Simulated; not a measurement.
**C4H8BNO: density, localisation and related maps**

Input file:

```
crystal:
  periodic: [false, false, false]
  atoms:
    - { symbol: B, position_ang: [-0.7305, 0.5088, 2.4575] }
    - { symbol: "N", position_ang: [-0.4891, 0.3931, 0.9591] }
    - { symbol: C, position_ang: [0.4068, -0.5101, 0.3689] }
    - { symbol: C, position_ang: [0.4997, -0.3552, -0.9308] }
    - { symbol: C, position_ang: [1.2624, -1.148, -1.9079] }
    - { symbol: O, position_ang: [-0.4827, 0.6348, -1.2972] }
    - { symbol: C, position_ang: [-1.074, 1.1493, -0.1223] }
    - { symbol: H, position_ang: [-0.1744, -0.0993, 3.2305] }
    - { symbol: H, position_ang: [-1.5702, 1.3642, 2.8534] }
    - { symbol: H, position_ang: [-0.3014, -0.51289, 2.08211] }
    - { symbol: H, position_ang: [1.0331, -0.8098, -2.9062] }
    - { symbol: H, position_ang: [1.0501, -2.2153, -1.7834] }
    - { symbol: H, position_ang: [2.2875, -0.9461, -1.6907] }
    - { symbol: H, position_ang: [-0.9003, 2.242, -0.011] }
    - { symbol: H, position_ang: [-2.1973, 0.949, -0.1512] }
basis:
  gaussian: { orbitals: def2-SVP }
hamiltonian:
  xc: hf
relax:
  f_tol: 0.02
  max_steps: 50
output:
  orbitals: {}
```

Command:

```sh
dft run input.yaml --threads 2 --pin off --max-ram 3072MiB --backend cpu --events-out ev --progress --plain --runs-dir out
```

The fields are those of the run's last geometry, not of the input's.

These are results of an electronic-structure code, RHF/def2-SVP, not measurements.

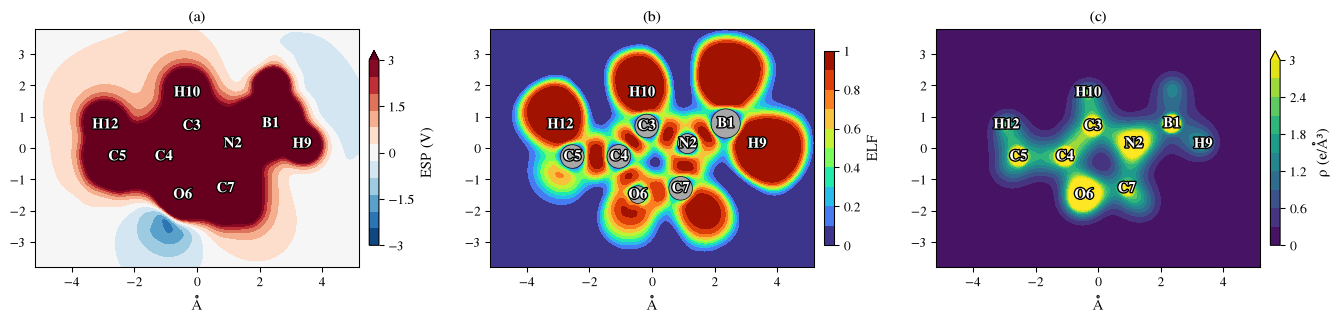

Figure 1. (a) electrostatic potential; (b) ELF; (c) total electron density on the plane of atoms N2, C3 and H10. Grey discs cover the atomic cores in the ELF map.

Read the bonding off the picture.

Answer. Atoms in the plane: B, N, C, O and H.
C–C (1.32 Å): ρ at the midpoint is about 2.5 e/Å³; the ELF peaks at about 0.95 between the atoms: a multiple bond.
C–O (1.36 Å): ρ at the midpoint is about 2.4 e/Å³; the ELF peaks at about 0.90 between the atoms: a shared but strongly polarised pair.
B–N (1.39 Å): the density is about 2 e/Å³ at the midpoint; the ELF peaks at about 0.95 between the atoms: a short, strongly polar bond.
C–N (1.42 Å): the density is about 2.1 e/Å³ at the midpoint; the ELF peaks at about 0.95 between the atoms, as expected for a shared electron pair.
C–H (1.08 Å): ρ is about 2 e/Å³ halfway; the ELF climbs to about 1 towards the hydrogen, as it does in any bond to H: an ordinary covalent bond to hydrogen.
The ELF also peaks beside O6, away from the bonds: lone-pair regions.
In this plane, outside the dense part of the molecule, the potential is most negative (−2.1 V) near O6.

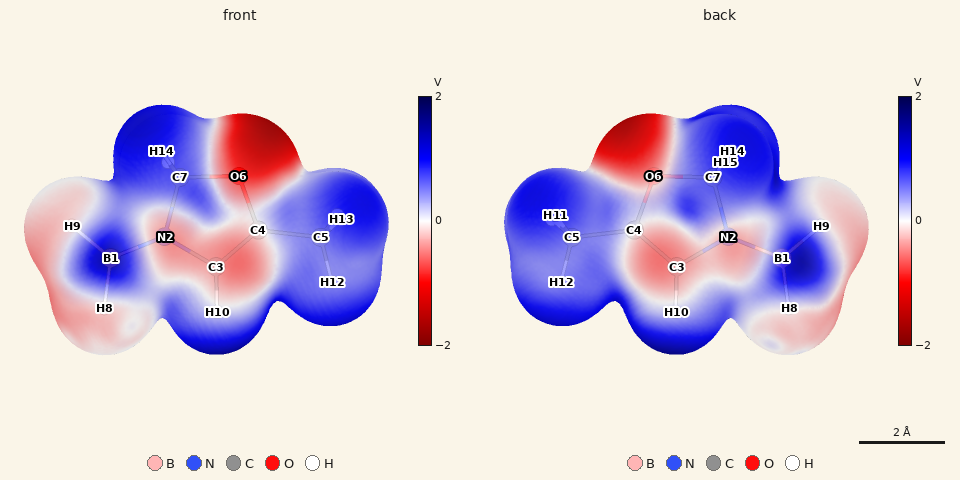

Figure 2. The electrostatic potential painted on the density surface at 0.004 e/bohr³, seen from the front and from behind; red is negative and blue positive.

Describe the electrostatic potential map.

Answer. The most negative region (about −1.6 V) lies over O6, the most positive (about +1.6 V) over B1 and H10. O6 is a likely acceptor of a hydrogen bond.

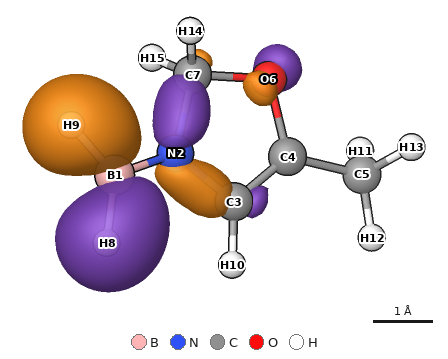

Figure 3. The HOMO−1 at ±0.15 Å⁻³ᐟ² (orange and purple are the two phases), seen at a tilt.

Describe this orbital and give its energy.

Answer. By Hirshfeld shares it lies mainly on B1 (about 35 %), H8 (about 25 %), H9 (about 20 %) and N2 (about 5 %). Its energy is −12.58 eV.

The run behind this (15 atoms in its input) took 58 s (wall time) on 2 threads of AMD EPYC 7R13 (Zen 3), with a peak memory of 0.38 GiB. The host was shared, and the program was a development build.
